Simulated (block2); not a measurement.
**NH (imidogen) at DMRG/cc-pVDZ**

What is the vertical ionisation energy of NH (imidogen) at DMRG/cc-pVDZ? 

The calculation is run with block2 0.5.4.

5 further runs of the same task are left out: 1 that didn't finish, 4 set aside as unsound or not needed.

## (1) Starting point

NH has 2 atoms, charge 0, and is taken as a triplet. SMILES: `[NH]`. Geometry: the measured bond length.

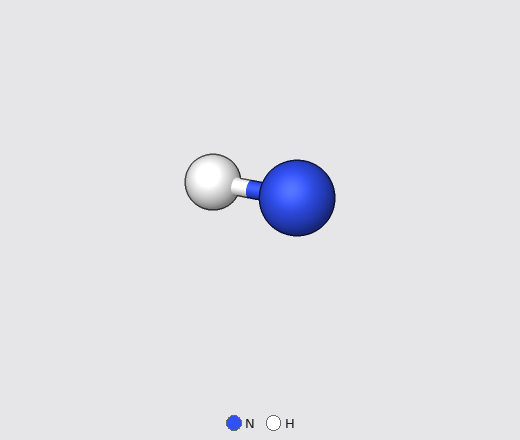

The structure, seen from a chosen angle (nitrogen blue, hydrogen white).

## (2) A single-point energy at DMRG/cc-pVDZ

File block2_dmrg.py:

```python
import numpy as np
from pyscf import cc, dft, gto, lo, mcscf, mp, scf
from pyblock2._pyscf.ao2mo import integrals as itg
from pyblock2.driver.core import DMRGDriver, SymmetryTypes
from scipy.stats import linregress

geom = """
N
H 1 1.03621
"""
mol = gto.M(
    atom=geom,
    basis="cc-pvdz",
    charge=0,
    spin=2,
    verbose=4,
    max_memory=2000,
)
print("nao                      = %d" % (mol.nao))
mf = scf.ROHF(mol)
mf.conv_tol = 1e-10
mf.max_cycle = 200
mf.kernel()
if not mf.converged:
    mf = mf.newton().run(mf.mo_coeff, mf.mo_occ)
print(f"reference energy         = {mf.e_tot:.10f}")
# MP2, CCSD and CCSD(T) with the same frozen core
ref = scf.UHF(mol).run(mf.make_rdm1(), conv_tol=1e-10)
pt = mp.MP2(ref, frozen=1).run()
mycc = cc.CCSD(ref, frozen=1)
mycc.max_cycle = 150
mycc.kernel()
print("MP2 total energy         = %.10f" % (pt.e_tot))
if mycc.converged:
    print(f"E(CCSD)                  = {mycc.e_tot:.10f}")
    print("E(CCSD(T))               = %.10f" % (mycc.e_tot + mycc.ccsd_t()))
# a few density functionals on the same geometry and basis
ks = dft.UKS(mol, xc="m06l").set(conv_tol=1e-9, verbose=3).run(mf.make_rdm1())
if ks.converged:
    print(f"E(M06-L)                 = {ks.e_tot:.8f}")
ks = dft.UKS(mol, xc="lda,vwn5").set(conv_tol=1e-9, verbose=3).run(mf.make_rdm1())
if ks.converged:
    print(f"E(SVWN5)                 = {ks.e_tot:.8f}")
ks = dft.UKS(mol, xc="pbe0").set(conv_tol=1e-9, verbose=3).run(mf.make_rdm1())
if ks.converged:
    print(f"E(PBE0)                  = {ks.e_tot:.8f}")
ks = dft.UKS(mol, xc="hse06").set(conv_tol=1e-9, verbose=3).run(mf.make_rdm1())
if ks.converged:
    print("E(HSE06)                 = %.8f" % (ks.e_tot))
# localise doubly occupied and virtual orbitals apart
mo = mf.mo_coeff.copy()
for a, b in ((1, 3), (5, 19)):
    if b - a > 1:
        mo[:, a:b] = lo.Boys(mol, mo[:, a:b]).kernel()
mf.mo_coeff = mo
ncas, n_elec, spin, ecore, h1e, g2e, orb_sym = itg.get_rhf_integrals(mf, ncore=1, ncas=18, pg_symm=False, g2e_symm=1)
driver = DMRGDriver(scratch="./tmp", symm_type=SymmetryTypes.SU2, stack_mem=1500 << 20, n_threads=4)
# orbital ordering
idx = driver.orbital_reordering(h1e, g2e, method="fiedler")
print("orbital order:", idx.tolist())
h1e = h1e[np.ix_(idx, idx)]
g2e = g2e[np.ix_(idx, idx, idx, idx)]
orb_sym = np.array(orb_sym)[idx]
driver.initialize_system(n_sites=ncas, n_elec=n_elec, spin=spin, orb_sym=orb_sym)
mpo = driver.get_qc_mpo(h1e=h1e, g2e=g2e, ecore=ecore, iprint=1)
occs = np.array([1.7] * 2 + [1.0] * 2 + [0.3] * 14)[idx]
ket = driver.get_random_mps(tag="GS", bond_dim=50, nroots=1, occs=occs)
bond_dims = [50] * 2 + [100] * 4 + [150] * 4 + [200] * 3
noises = [0.001] * 2 + [0.0001] * 4 + [0.0001] * 4 + [1e-05] * 3 + [0]
thrds = [1e-07] * 13
e = driver.dmrg(mpo, ket, n_sweeps=19, tol=1e-06, bond_dims=bond_dims, noises=noises, thrds=thrds, iprint=2)
ms, dws, es = driver.get_dmrg_results()
print("max discarded weight     = %.3e" % (dws[-1]))
print("E(final)                 = %.10f" % (e))
dm1 = driver.get_1pdm(ket)
print("occupation numbers       =", np.round(np.linalg.eigvalsh(dm1)[::-1], 5).tolist())
c_act = mf.mo_coeff[:, 1:19][:, idx]
dm_ao = c_act @ dm1 @ c_act.T + 2 * mf.mo_coeff[:, :1] @ mf.mo_coeff[:, :1].T
print("dipole / D               =", np.round(scf.hf.dip_moment(mol, dm_ao, verbose=0), 4).tolist())
print(f"largest bipartite entropy = {max(driver.get_bipartite_entanglement(ket)):.4f}")
csf, coef = driver.get_csf_coefficients(ket, cutoff=0.08, iprint=1)
print(f"leading coefficient squared = {np.max(np.abs(coef)) ** 2:.4f}")
# extrapolation to zero discarded weight
ket = driver.adjust_mps(ket, dot=2)[0]
back = [180, 150, 120, 90]
driver.dmrg(mpo, ket, n_sweeps=4 * len(back), tol=0, bond_dims=[m for m in back for _ in range(4)], noises=[0] * (4 * len(back)), thrds=[1e-9] * (4 * len(back)), iprint=1)
ms, dws, es = driver.get_dmrg_results()
ms, dws, es = ms[3::4], dws[3::4], np.array(es)[3::4, 0]
fit = linregress(dws, es)
print("M values                 =", np.round(ms, 1).tolist())
print("DW(M)                    =", np.round(dws, 12).tolist())
print("E(M)                     =", np.round(es, 9).tolist())
print(f"extrapolated energy      = {fit.intercept:.8f}")
print("extrapolation error      = %.3e" % (abs(fit.intercept - es.min()) / 5))
# FCI check
ci = mcscf.CASCI(mf, 18, (4, 2))
ci.fix_spin_(ss=2)
ci.fcisolver.conv_tol = 1e-10
ci.fcisolver.max_cycle = 200
ci.kernel()
print("FCI energy               = %.10f" % (ci.e_tot))
```

Started as:

```console
python block2_dmrg.py
```

What it wrote:

```text
[INPUT] verbose = 4
[INPUT] num. atoms = 2
[INPUT] num. electrons = 8
[INPUT] charge = 0
[INPUT] spin (= nelec alpha-beta = 2S) = 2
[INPUT] symmetry False subgroup None
[INPUT] Mole.unit = angstrom
[INPUT] Symbol           X                Y                Z      unit          X                Y                Z       unit  Magmom
[INPUT]  1 N      0.000000000000   0.000000000000   0.000000000000 AA    0.000000000000   0.000000000000   0.000000000000 Bohr   0.0
[INPUT]  2 H      1.036210000000   0.000000000000   0.000000000000 AA    1.958153107536   0.000000000000   0.000000000000 Bohr   0.0

nuclear repulsion = 3.57479707437682
number of shells = 8
number of NR pGTOs = 33
number of NR cGTOs = 19
basis = cc-pvdz
ecp = {}
CPU time:         1.43
nao                      = 19

******** <class 'pyscf.scf.rohf.ROHF'> ********
method = ROHF
initial guess = minao
damping factor = 0
level_shift factor = 0
DIIS = <class 'pyscf.scf.diis.CDIIS'>
diis_start_cycle = 1
diis_space = 8
diis_damp = 0
SCF conv_tol = 1e-10
SCF conv_tol_grad = None
SCF max_cycles = 200
direct_scf = True
direct_scf_tol = 1e-13
chkfile to save SCF result = tmprrlsgp2v
max_memory 2000 MB (current use 134 MB)
num. doubly occ = 3  num. singly occ = 2
Set gradient conv threshold to 1e-05
init E= -54.4907774462106
[... the frontier-level lines of each cycle are left out ...]
cycle= 1 E= -54.937848052998  delta_E= -0.447  |g|= 0.224  |ddm|= 0.939
cycle= 2 E= -54.9575891219954  delta_E= -0.0197  |g|= 0.0885  |ddm|= 0.226
cycle= 3 E= -54.9594907088071  delta_E= -0.0019  |g|= 0.0114  |ddm|= 0.055
cycle= 4 E= -54.9595733725275  delta_E= -8.27e-05  |g|= 0.00362  |ddm|= 0.0131
cycle= 5 E= -54.9595775195365  delta_E= -4.15e-06  |g|= 0.000263  |ddm|= 0.00284
cycle= 6 E= -54.9595775558997  delta_E= -3.64e-08  |g|= 3.85e-05  |ddm|= 0.000302
cycle= 7 E= -54.9595775569623  delta_E= -1.06e-09  |g|= 7.02e-06  |ddm|= 5.52e-05
cycle= 8 E= -54.9595775570044  delta_E= -4.21e-11  |g|= 7.61e-07  |ddm|= 1.46e-05
Extra cycle  E= -54.9595775570046  delta_E= -2.06e-13  |g|= 2.4e-07  |ddm|= 7.58e-07
converged SCF energy = -54.9595775570046
reference energy         = -54.9595775570

******** <class 'pyscf.scf.uhf.UHF'> ********
method = UHF
initial guess = minao
damping factor = 0
level_shift factor = 0
DIIS = <class 'pyscf.scf.diis.CDIIS'>
diis_start_cycle = 1
diis_space = 8
diis_damp = 0
SCF conv_tol = 1e-10
SCF conv_tol_grad = None
SCF max_cycles = 50
direct_scf = True
direct_scf_tol = 1e-13
chkfile to save SCF result = tmpst3jnwex
max_memory 2000 MB (current use 140 MB)
number electrons alpha = 5  beta = 3
Set gradient conv threshold to 1e-05
init E= -54.9595775570046
cycle= 1 E= -54.965345550589  delta_E= -0.00577  |g|= 0.034  |ddm|= 0.0618
cycle= 2 E= -54.9662135130924  delta_E= -0.000868  |g|= 0.0152  |ddm|= 0.0257
cycle= 3 E= -54.9664829280944  delta_E= -0.000269  |g|= 0.00471  |ddm|= 0.02
cycle= 4 E= -54.9665245716877  delta_E= -4.16e-05  |g|= 0.00161  |ddm|= 0.00945
cycle= 5 E= -54.9665307717831  delta_E= -6.2e-06  |g|= 0.00066  |ddm|= 0.00448
cycle= 6 E= -54.9665319465131  delta_E= -1.17e-06  |g|= 0.000104  |ddm|= 0.00286
cycle= 7 E= -54.9665319618391  delta_E= -1.53e-08  |g|= 1.43e-05  |ddm|= 0.000304
cycle= 8 E= -54.9665319621289  delta_E= -2.9e-10  |g|= 2.77e-06  |ddm|= 3.97e-05
cycle= 9 E= -54.9665319621401  delta_E= -1.11e-11  |g|= 4.99e-07  |ddm|= 7.59e-06
Extra cycle  E= -54.9665319621403  delta_E= -2.06e-13  |g|= 2.13e-07  |ddm|= 7.29e-07
converged SCF energy = -54.9665319621403  <S^2> = 2.0137794  2S+1 = 3.0091722

******** <class 'pyscf.mp.ump2.UMP2'> ********
nocc = (np.int64(4), np.int64(2)), nmo = (18, 18)
frozen orbitals 1
max_memory 2000 MB (current use 148 MB)
E(UMP2) = -55.0702596637522  E_corr = -0.103727701611898
E(SCS-UMP2) = -55.069409642837  E_corr = -0.102877680696689
E_corr(same-spin) = -0.0249179552741413
E_corr(oppo-spin) = -0.0788097463377568

[... 62 lines left out ...]
converged SCF energy = -55.1602433524987  <S^2> = 2.0053932  2S+1 = 3.0035933
[... 138 lines left out ...]
 --> Site =    7-   8 .. Mmps =   50 Ndav =  13 E =    -53.3712497766 Error = 4.19e-06 FLOPS = 2.58e+10 Tdav = 0.02 T = 0.05
[... 19 lines left out ...]
 <-- Site =   15-  16 .. Mmps =    9 Ndav =   3 E =    -55.0522177959 Error = 0.00e+00 FLOPS = 1.95e+09 Tdav = 0.00 T = 0.01
[... 10 lines left out ...]
 <-- Site =    4-   5 .. Mmps =   50 Ndav =   6 E =    -55.0859706028 Error = 5.33e-06 FLOPS = 1.81e+10 Tdav = 0.00 T = 0.02
[... 19 lines left out ...]
 --> Site =    6-   7 .. Mmps =  100 Ndav =   5 E =    -55.0865754510 Error = 2.02e-07 FLOPS = 3.16e+10 Tdav = 0.01 T = 0.05
[... 19 lines left out ...]
 <-- Site =   16-  17 .. Mmps =    3 Ndav =   1 E =    -55.0905164971 Error = 0.00e+00 FLOPS = 4.38e+08 Tdav = 0.00 T = 0.00
[... 10 lines left out ...]
 <-- Site =    5-   6 .. Mmps =  100 Ndav =   5 E =    -55.0910631910 Error = 4.58e-07 FLOPS = 3.96e+10 Tdav = 0.02 T = 0.07
[... 19 lines left out ...]
 --> Site =    5-   6 .. Mmps =  100 Ndav =   3 E =    -55.0910650700 Error = 5.43e-07 FLOPS = 3.90e+10 Tdav = 0.01 T = 0.06
[... 10 lines left out ...]
 --> Site =   16-  17 .. Mmps =   16 Ndav =   1 E =    -55.0911553377 Error = 3.83e-21 FLOPS = 4.52e+08 Tdav = 0.00 T = 0.00
[... 19 lines left out ...]
 <-- Site =    6-   7 .. Mmps =  100 Ndav =   3 E =    -55.0911727416 Error = 1.50e-06 FLOPS = 3.96e+10 Tdav = 0.01 T = 0.07
[... 19 lines left out ...]
 --> Site =    4-   5 .. Mmps =  150 Ndav =   3 E =    -55.0911706046 Error = 4.21e-09 FLOPS = 3.21e+10 Tdav = 0.01 T = 0.05
[... 10 lines left out ...]
 --> Site =   15-  16 .. Mmps =   68 Ndav =   1 E =    -55.0914529355 Error = 2.04e-20 FLOPS = 3.95e+09 Tdav = 0.00 T = 0.02
[... 19 lines left out ...]
 <-- Site =    7-   8 .. Mmps =  150 Ndav =   4 E =    -55.0915004065 Error = 1.59e-06 FLOPS = 5.03e+10 Tdav = 0.05 T = 0.17
[... 19 lines left out ...]
 --> Site =    3-   4 .. Mmps =  150 Ndav =   2 E =    -55.0915085588 Error = 2.54e-13 FLOPS = 2.36e+10 Tdav = 0.00 T = 0.03
[... 10 lines left out ...]
 --> Site =   14-  15 .. Mmps =  150 Ndav =   1 E =    -55.0915133874 Error = 9.76e-12 FLOPS = 8.58e+09 Tdav = 0.00 T = 0.02
[... 19 lines left out ...]
 <-- Site =    8-   9 .. Mmps =  150 Ndav =   4 E =    -55.0915505978 Error = 6.49e-06 FLOPS = 5.73e+10 Tdav = 0.07 T = 0.44
[... 19 lines left out ...]
 --> Site =    2-   3 .. Mmps =   52 Ndav =   1 E =    -55.0915184057 Error = 0.00e+00 FLOPS = 9.78e+09 Tdav = 0.00 T = 0.02
[... 10 lines left out ...]
 --> Site =   13-  14 .. Mmps =  200 Ndav =   1 E =    -55.0916159753 Error = 1.01e-10 FLOPS = 2.30e+10 Tdav = 0.00 T = 0.05
[... 19 lines left out ...]
 <-- Site =    9-  10 .. Mmps =  200 Ndav =   3 E =    -55.0916236013 Error = 6.58e-07 FLOPS = 6.21e+10 Tdav = 0.09 T = 0.61
[... 19 lines left out ...]
 --> Site =    1-   2 .. Mmps =   16 Ndav =   1 E =    -55.0916271454 Error = 0.00e+00 FLOPS = 5.91e+09 Tdav = 0.00 T = 0.02
[... 10 lines left out ...]
 --> Site =   12-  13 .. Mmps =  200 Ndav =   1 E =    -55.0916293326 Error = 4.87e-09 FLOPS = 3.90e+10 Tdav = 0.01 T = 0.08
[... 19 lines left out ...]
 <-- Site =   10-  11 .. Mmps =  200 Ndav =   3 E =    -55.0916310800 Error = 1.69e-07 FLOPS = 5.34e+10 Tdav = 0.07 T = 0.21
[... 19 lines left out ...]
 --> Site =    0-   1 .. Mmps =    4 Ndav =   1 E =    -55.0916329794 Error = 0.00e+00 FLOPS = 1.03e+08 Tdav = 0.00 T = 0.00
[... 10 lines left out ...]
 --> Site =   11-  12 .. Mmps =  200 Ndav =   2 E =    -55.0916334207 Error = 4.28e-09 FLOPS = 5.02e+10 Tdav = 0.03 T = 0.13
[... 19 lines left out ...]
 <-- Site =   11-  12 .. Mmps =  200 Ndav =   2 E =    -55.0916334216 Error = 4.28e-09 FLOPS = 4.58e+10 Tdav = 0.03 T = 0.12
[... 5 lines left out ...]
 <-- Site =    5-   6 .. Mmps =  200 Ndav =   2 E =    -55.0916337367 Error = 9.85e-09 FLOPS = 5.52e+10 Tdav = 0.03 T = 0.14
 <-- Site =    4-   5 .. Mmps =  200 Ndav =   1 E =    -55.0916336571 Error = 3.80e-18 FLOPS = 4.38e+10 Tdav = 0.01 T = 0.08
 <-- Site =    3-   4 .. Mmps =  155 Ndav =   1 E =    -55.0916336571 Error = 5.14e-20 FLOPS = 2.94e+10 Tdav = 0.00 T = 0.07
 <-- Site =    2-   3 .. Mmps =   62 Ndav =   1 E =    -55.0916336571 Error = 2.76e-20 FLOPS = 1.54e+10 Tdav = 0.00 T = 0.03
 <-- Site =    1-   2 .. Mmps =   23 Ndav =   1 E =    -55.0916336571 Error = 1.39e-20 FLOPS = 2.21e+09 Tdav = 0.00 T = 0.01
 <-- Site =    0-   1 .. Mmps =    8 Ndav =   1 E =    -55.0916336571 Error = 1.02e-20 FLOPS = 8.72e+07 Tdav = 0.00 T = 0.00
[... 8 lines left out ...]
max discarded weight     = 1.817e-06
E(final)                 = -55.0916458150
occupation numbers       = [1.97211, 1.95805, 0.9933, 0.9933, 0.03154, 0.01089, 0.00717, 0.00717, 0.00578, 0.00447, 0.00447, 0.00404, 0.00404, 0.00123, 0.00097, 0.00069, 0.00068, 0.0001]
dipole / D               = [1.5334, 0.0001, -0.0]
largest bipartite entropy = 0.2227
DTRIE T =      0.002
Number of CSF =          1 (cutoff =      0.08)
Sum of weights of included CSF =    0.951169561211341

CSF          0 000002000200--0000  =   -0.975279222177598
leading coefficient squared = 0.9512

Sweep =    0 | Direction =  forward | Bond dimension =  180 | Noise =  0.00e+00 | Dav threshold =  1.00e-09
Time elapsed =      2.573 | E =     -55.0916373225 | DW = 3.40880e-06

Sweep =    1 | Direction = backward | Bond dimension =  180 | Noise =  0.00e+00 | Dav threshold =  1.00e-09
Time elapsed =      4.926 | E =     -55.0916273311 | DE = 9.99e-06 | DW = 3.08579e-06

Sweep =    2 | Direction =  forward | Bond dimension =  180 | Noise =  0.00e+00 | Dav threshold =  1.00e-09
Time elapsed =      7.312 | E =     -55.0916269797 | DE = 3.51e-07 | DW = 2.83965e-06

Sweep =    3 | Direction = backward | Bond dimension =  180 | Noise =  0.00e+00 | Dav threshold =  1.00e-09
Time elapsed =      9.652 | E =     -55.0916270310 | DE = -5.13e-08 | DW = 2.83604e-06

Sweep =    4 | Direction =  forward | Bond dimension =  150 | Noise =  0.00e+00 | Dav threshold =  1.00e-09
Time elapsed =     11.671 | E =     -55.0916092027 | DE = 1.78e-05 | DW = 6.92255e-06

Sweep =    5 | Direction = backward | Bond dimension =  150 | Noise =  0.00e+00 | Dav threshold =  1.00e-09
Time elapsed =     13.419 | E =     -55.0915715289 | DE = 3.77e-05 | DW = 6.02015e-06

Sweep =    6 | Direction =  forward | Bond dimension =  150 | Noise =  0.00e+00 | Dav threshold =  1.00e-09
Time elapsed =     15.194 | E =     -55.0915703400 | DE = 1.19e-06 | DW = 5.14080e-06

Sweep =    7 | Direction = backward | Bond dimension =  150 | Noise =  0.00e+00 | Dav threshold =  1.00e-09
Time elapsed =     16.916 | E =     -55.0915700920 | DE = 2.48e-07 | DW = 5.02892e-06

Sweep =    8 | Direction =  forward | Bond dimension =  120 | Noise =  0.00e+00 | Dav threshold =  1.00e-09
Time elapsed =     18.444 | E =     -55.0915397488 | DE = 3.03e-05 | DW = 1.21711e-05

Sweep =    9 | Direction = backward | Bond dimension =  120 | Noise =  0.00e+00 | Dav threshold =  1.00e-09
Time elapsed =     19.767 | E =     -55.0914555765 | DE = 8.42e-05 | DW = 9.52823e-06

Sweep =   10 | Direction =  forward | Bond dimension =  120 | Noise =  0.00e+00 | Dav threshold =  1.00e-09
Time elapsed =     21.108 | E =     -55.0914566624 | DE = -1.09e-06 | DW = 8.18496e-06

Sweep =   11 | Direction = backward | Bond dimension =  120 | Noise =  0.00e+00 | Dav threshold =  1.00e-09
Time elapsed =     22.429 | E =     -55.0914575649 | DE = -9.03e-07 | DW = 8.13924e-06

Sweep =   12 | Direction =  forward | Bond dimension =   90 | Noise =  0.00e+00 | Dav threshold =  1.00e-09
Time elapsed =     23.575 | E =     -55.0914104966 | DE = 4.71e-05 | DW = 2.29080e-05

Sweep =   13 | Direction = backward | Bond dimension =   90 | Noise =  0.00e+00 | Dav threshold =  1.00e-09
Time elapsed =     24.529 | E =     -55.0912088166 | DE = 2.02e-04 | DW = 1.82518e-05

Sweep =   14 | Direction =  forward | Bond dimension =   90 | Noise =  0.00e+00 | Dav threshold =  1.00e-09
Time elapsed =     25.486 | E =     -55.0912117481 | DE = -2.93e-06 | DW = 1.58791e-05

Sweep =   15 | Direction = backward | Bond dimension =   90 | Noise =  0.00e+00 | Dav threshold =  1.00e-09
Time elapsed =     26.446 | E =     -55.0912130654 | DE = -1.32e-06 | DW = 1.58073e-05

M values                 = [180, 150, 120, 90]
DW(M)                    = [2.836041e-06, 5.028918e-06, 8.139244e-06, 1.5807297e-05]
E(M)                     = [-55.091627031, -55.091570092, -55.091457565, -55.091213065]
extrapolated energy      = -55.09172390
extrapolation error      = 1.937e-05

******** <class 'pyscf.mcscf.casci.CASCI'> ********
CAS (4e+2e, 18o), ncore = 1, nvir = 0
natorb = False
canonicalization = True
sorting_mo_energy = False
max_memory 2000 MB (current use 663 MB)
******** <class 'pyscf.fci.addons.SpinPenaltyFCISolver'> ********
max. cycles = 200
conv_tol = 1e-10
davidson only = True
linear dependence = 1e-12
level shift = 0.001
max iter space = 12
max_memory 2000 MB
nroots = 1
pspace_size = 400
spin = None
Density matrix diagonal elements [1.96130402e+00 1.96857041e+00 9.93283082e-01 9.93283082e-01
 1.67969656e-03 1.90453260e-02 9.18379993e-03 5.61141007e-03
 5.62131854e-03 5.09107913e-03 2.83084149e-03 2.08957195e-03
 5.08579506e-03 4.05457646e-03 8.11425664e-03 4.04112683e-03
 4.02562195e-03 7.08498198e-03]
CASCI converged
CASCI E = -55.0916751001108  E(CI) = -12.9125832513178  S^2 = 2.0000000
FCI energy               = -55.0916751001
```

Run time: 64 s. Hardware: 4 threads of Intel Xeon Platinum 8488C (Sapphire Rapids), shared host; peak memory 0.78 GiB.

(Part 1 of 2 ends here.)
